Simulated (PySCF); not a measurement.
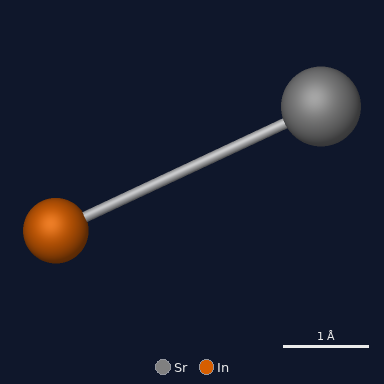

A diatomic species, drawn at its CCSD/STO-3G (ROHF) bond length. The species is neutral and a spin doublet. Singly occupied orbitals: π↑. Program: PySCF 2.14.0; non-relativistic.

Give the equilibrium distance, the harmonic wavenumber and the dissociation energy to ground-configuration atoms with CCSD/STO-3G (ROHF); r2SCANh/STO-3G (UKS); wB97X/STO-3G (UKS).

The species is InSr.

| level | r_e (Å) | ω_e (cm⁻¹) | D_e (eV) |
| --- | --- | --- | --- |
| CCSD/STO-3G (ROHF) | 3.470 | 106 | 0.43 |
| r2SCANh/STO-3G (UKS) | 3.273 | 126 | 0.98 |
| wB97X/STO-3G (UKS) | 3.340 | 111 | 0.67 |
